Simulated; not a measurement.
# C2H4F (1-fluoroethyl): a chain of runs

We compute a structure relaxation (UHF/STO-3G), then vibrational wavenumbers, then a structure relaxation (UHF/3-21G), then vibrational wavenumbers of C2H4F (1-fluoroethyl). 

The calculation is run with an electronic-structure code.

### Step 1. The molecule

The species is C2H4F (7 atoms), typed as a doublet with charge 0. As SMILES, `C[CH]F`. Geometry: a rough force-field guess. The run starts from this shape.

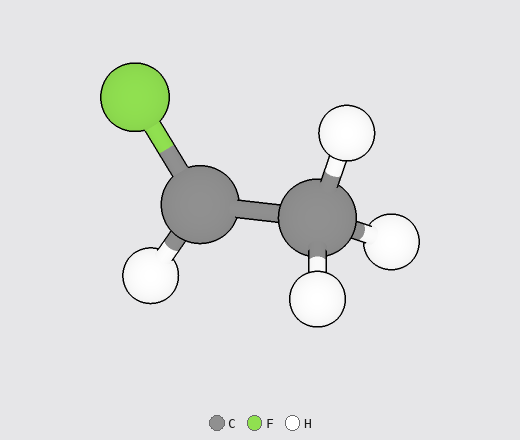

Viewed from a chosen angle; carbon grey, fluorine green, hydrogen white.

### Step 2. A geometry optimisation at UHF/STO-3G (run 1)

job.yaml reads:

```yaml
crystal:
  periodic: [false, false, false]
  atoms:
    - {symbol: C, position_ang: [-0.507700, 0.301500, -0.115800]}
    - {symbol: C, position_ang: [0.673500, -0.441400, 0.064600]}
    - {symbol: F, position_ang: [1.071700, -0.814600, 1.270100]}
    - {symbol: H, position_ang: [-1.188400, -0.194600, -0.757300]}
    - {symbol: H, position_ang: [-0.325500, 1.290500, -0.633500]}
    - {symbol: H, position_ang: [-1.033400, 0.570800, 0.832500]}
    - {symbol: H, position_ang: [1.371200, -0.780200, -0.706400]}
basis:
  gaussian: {orbitals: STO-3G}
magnetization: {spin_polarized: true, initial_magnetization: 1}
hamiltonian: {xc: hf}
relax: {f_tol: 0.002}
output: {orbitals: {seedname: orbitals}}
```

Command:

```sh
$ dft run job.yaml --threads 1 --pin off --max-ram 2610MiB --events-out events.jsonl --progress --plain --runs-dir runs
```

The log of the run:

```text
Warning: RAYON_NUM_THREADS=1 ignored (pool sized by the plan → 1); use --threads N
The last accepted step is kept in runs//last_step.txt (removed where the run ends without a failure and the disk answers)
[... 106 lines left out ...]
Total energy: -4765.38190509 eV, -175.1245549203 hartree
[... 7 lines left out ...]
Dipole moment:    -0.107457     0.042631    -0.187108 e Å
```

Wall time 4.2 s (1 thread of Intel Xeon 6975P-C (Granite Rapids), shared host).

Step by step:

```tsv
step	energy from the first frame kept (eV)	largest force (eV/Å)
1	0.0000	6.8671
2	-0.4272	1.4534
3	-0.4514	0.2502
4	-0.4547	0.1608
5	-0.4923	0.4776
6	-0.5004	0.1716
7	-0.5030	0.0661
8	-0.5023	0.7326
9	-0.5100	0.1756
10	-0.5139	0.2863
11	-0.5176	0.1300
12	-0.5148	0.2811
13	-0.5181	0.0473
14	-0.5182	0.0077
15	-0.5182	0.0020
```

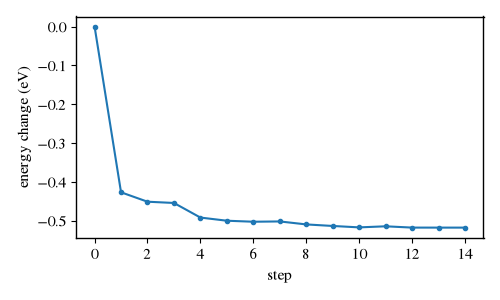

Energy along the run.

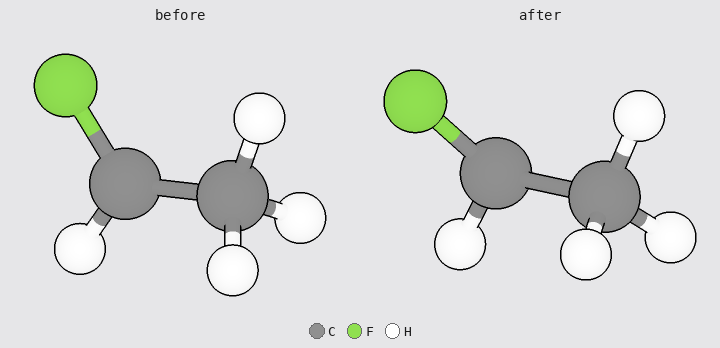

Before and after, at one scale.

After the run. Bond lengths: C1–C2 1.525 Å, C2–F3 1.354 Å, C1–H4 1.086 Å, C1–H5 1.089 Å, C1–H6 1.086 Å, C2–H7 1.094 Å. Angles: C1–C2–F3 116.9°, C1–C2–H7 118.5°, F3–C2–H7 114.5°, C2–C1–H4 109.7°, C2–C1–H5 111.6°, C2–C1–H6 110.4°, H4–C1–H5 108.2°, H4–C1–H6 108.7°, H5–C1–H6 108.2°.

### Step 3. Vibrational wavenumbers at UHF/STO-3G (run 2)

job.yaml reads:

```yaml
crystal:
  periodic: [false, false, false]
  atoms:
    - symbol: C
      position_ang: [-0.551615, 0.317772, -0.125373]
    - symbol: C
      position_ang: [0.617601, -0.631585, 0.115295]
    - symbol: F
      position_ang: [1.310343, -0.471508, 1.267314]
    - symbol: H
      position_ang: [-1.164243, -0.055897, -0.940384]
    - symbol: H
      position_ang: [-0.207981, 1.317382, -0.387972]
    - symbol: H
      position_ang: [-1.167742, 0.394075, 0.766274]
    - symbol: H
      position_ang: [1.225036, -0.938240, -0.740954]
basis:
  gaussian: {orbitals: STO-3G}
magnetization: {spin_polarized: true, initial_magnetization: 1}
hamiltonian: {xc: hf}
phonons: {temperatures: {t_min: 298.15, t_max: 298.15, t_step: 1}}
```

Command:

```sh
$ dft run job.yaml --threads 1 --pin off --max-ram 2610MiB --events-out events.jsonl --progress --plain --runs-dir runs
```

The log of the run:

```text
Warning: RAYON_NUM_THREADS=1 ignored (pool sized by the plan → 1); use --threads N
[... 232 lines left out ...]
Total energy: -4765.38190650 eV, -175.1245549722 hartree
[... 7 lines left out ...]
Dipole moment:    -0.107457     0.042630    -0.187109 e Å
Vibrations: 138.43 438.47 692.40 1061.16 1208.28 1282.83 1390.03 1654.49 1728.15 1810.68 1823.46 3554.07 3633.33 3722.62 3752.60 cm⁻¹, zero-point energy 1.729022 eV
```

It took 5.7 s on 1 thread of Intel Xeon 6975P-C (Granite Rapids), shared host.

### Step 4. A geometry optimisation at UHF/3-21G (run 3)

molecule.yaml reads:

```yaml
basis:
  gaussian: {orbitals: 3-21G.json}
crystal:
  periodic: [false, false, false]
  atoms:
    - {symbol: C, position_ang: [-0.507700, 0.301500, -0.115800]}
    - {symbol: C, position_ang: [0.673500, -0.441400, 0.064600]}
    - {symbol: F, position_ang: [1.071700, -0.814600, 1.270100]}
    - {symbol: H, position_ang: [-1.188400, -0.194600, -0.757300]}
    - {symbol: H, position_ang: [-0.325500, 1.290500, -0.633500]}
    - {symbol: H, position_ang: [-1.033400, 0.570800, 0.832500]}
    - {symbol: H, position_ang: [1.371200, -0.780200, -0.706400]}
magnetization: {spin_polarized: true, initial_magnetization: 1}
hamiltonian: {xc: hf}
relax: {f_tol: 0.002}
output: {orbitals: {seedname: orbitals}}
```

The basis set 3-21G is read from a file made from the Basis Set Exchange's data (not shown).

Command:

```sh
$ dft run molecule.yaml --threads 1 --pin off --max-ram 2610MiB --events-out events.jsonl --progress --plain --runs-dir runs
```

The log of the run:

```text
Warning: RAYON_NUM_THREADS=1 ignored (pool sized by the plan → 1); use --threads N
The last accepted step is kept in runs//last_step.txt (removed where the run ends without a failure and the disk answers)
[... 111 lines left out ...]
Total energy: -4802.31841562 eV, -176.4819466458 hartree
[... 7 lines left out ...]
Dipole moment:    -0.223377     0.046800    -0.373614 e Å
```

Run time: 4.8 s. Hardware: 1 thread of Intel Xeon 6975P-C (Granite Rapids), shared host.

Steps, from the record of the run:

```tsv
step	energy from the first frame kept (eV)	largest force (eV/Å)
1	0.0000	4.2308
2	-0.2551	1.7592
3	-0.2969	0.2298
4	-0.3134	0.2942
5	-0.3229	0.7958
6	-0.3413	0.2781
7	-0.3528	0.1556
8	-0.3663	0.3659
9	-0.3573	0.7856
10	-0.3715	0.2159
11	-0.3753	0.0959
12	-0.3763	0.0300
13	-0.3764	0.0290
14	-0.3764	0.0084
15	-0.3764	0.0025
16	-0.3764	0.0004
```

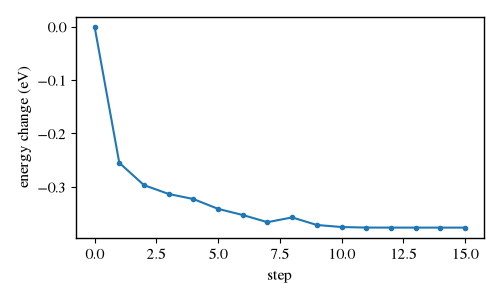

Energy along the run.

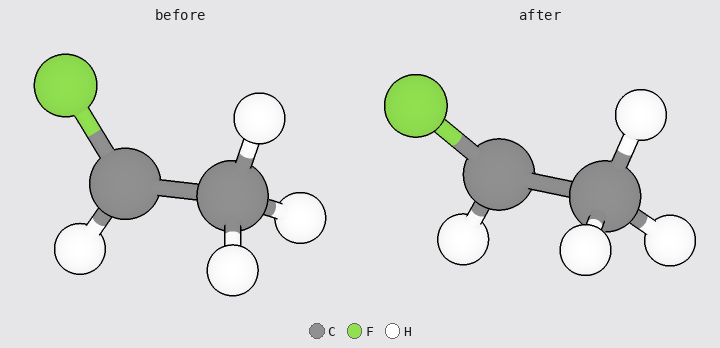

Before and after, at one scale.

After the run. Bond lengths: C1–C2 1.493 Å, C2–F3 1.375 Å, C1–H4 1.082 Å, C1–H5 1.088 Å, C1–H6 1.083 Å, C2–H7 1.071 Å. Angles: C1–C2–F3 115.3°, C1–C2–H7 122.1°, F3–C2–H7 113.2°, C2–C1–H4 109.8°, C2–C1–H5 111.5°, C2–C1–H6 110.3°, H4–C1–H5 108.4°, H4–C1–H6 108.9°, H5–C1–H6 107.8°.

### Step 5. Vibrational wavenumbers at UHF/3-21G (run 4)

input.yaml reads:

```yaml
basis:
  gaussian:
    orbitals: 3-21G.json
crystal:
  periodic: [false, false, false]
  atoms:
    - {symbol: C, position_ang: [-0.545082, 0.309746, -0.125488]}
    - {symbol: C, position_ang: [0.600141, -0.622134, 0.095978]}
    - {symbol: F, position_ang: [1.328476, -0.395749, 1.240031]}
    - {symbol: H, position_ang: [-1.136401, -0.028409, -0.966171]}
    - {symbol: H, position_ang: [-0.202707, 1.321743, -0.331255]}
    - {symbol: H, position_ang: [-1.175461, 0.345464, 0.754739]}
    - {symbol: H, position_ang: [1.192434, -0.998661, -0.713633]}
magnetization:
  spin_polarized: true
  initial_magnetization: 1
hamiltonian:
  xc: hf
phonons:
  temperatures: {t_min: 298.15, t_max: 298.15, t_step: 1}
```

The basis set 3-21G is read from a file made from the Basis Set Exchange's data (not shown).

Command:

```sh
$ dft run input.yaml --threads 1 --pin off --max-ram 2610MiB --events-out events.jsonl --progress --plain --runs-dir runs
```

The log of the run:

```text
Warning: RAYON_NUM_THREADS=1 ignored (pool sized by the plan → 1); use --threads N
[... 232 lines left out ...]
Total energy: -4802.31838783 eV, -176.4819456244 hartree
[... 7 lines left out ...]
Dipole moment:    -0.223377     0.046800    -0.373614 e Å
Vibrations: 179.96 404.72 649.99 959.01 1151.05 1200.57 1277.93 1500.27 1580.79 1641.68 1660.30 3170.20 3242.79 3280.93 3358.92 cm⁻¹, zero-point energy 1.565864 eV
```

Run time: 6 s. Hardware: 1 thread of Intel Xeon 6975P-C (Granite Rapids), shared host.

### Step 6. Summary of results

| quantity | value |
| --- | --- |
| run 1, UHF/STO-3G: total energy at the end | -175.12455 Eh |
| run 1, UHF/STO-3G: dipole moment | 1.06 D |
| run 1, UHF/STO-3G: HOMO energy (highest over α and β) | -8.06 eV |
| run 1, UHF/STO-3G: LUMO energy (lowest over α and β) | 8.53 eV |
| run 1, UHF/STO-3G: ⟨S²⟩ | 0.761 |
| run 2, UHF/STO-3G: largest force on an atom | 0.002 eV/Å |
| run 2, UHF/STO-3G: lowest harmonic wavenumber | 138 cm⁻¹ |
| run 2, UHF/STO-3G: highest harmonic wavenumber | 3753 cm⁻¹ |
| run 2, UHF/STO-3G: zero-point energy | 166.8 kJ/mol |
| run 3, UHF/3-21G: total energy at the end | -176.48195 Eh |
| run 3, UHF/3-21G: dipole moment | 2.10 D |
| run 3, UHF/3-21G: HOMO energy (highest over α and β) | -9.97 eV |
| run 3, UHF/3-21G: LUMO energy (lowest over α and β) | 4.37 eV |
| run 3, UHF/3-21G: ⟨S²⟩ | 0.760 |
| run 4, UHF/3-21G: largest force on an atom | 0.000 eV/Å |
| run 4, UHF/3-21G: lowest harmonic wavenumber | 180 cm⁻¹ |
| run 4, UHF/3-21G: highest harmonic wavenumber | 3359 cm⁻¹ |
| run 4, UHF/3-21G: zero-point energy | 151.1 kJ/mol |

What this shows: The optimisation (run 1, UHF/STO-3G) took 14 steps and changed the energy by -0.518 eV. All 15 modes are real, so the shape is a minimum at this level. Mulliken charges (run 2, UHF/STO-3G) run from -0.20 on C1 to +0.09 on C2; they depend strongly on the basis. The optimisation (run 3, UHF/3-21G) took 15 steps and changed the energy by -0.376 eV. Mulliken charges (run 3, UHF/3-21G) run from -0.71 on C1 to +0.24 on H6. Mulliken charges (run 4, UHF/3-21G) run from -0.71 on C1 to +0.24 on H6; they depend strongly on the basis.
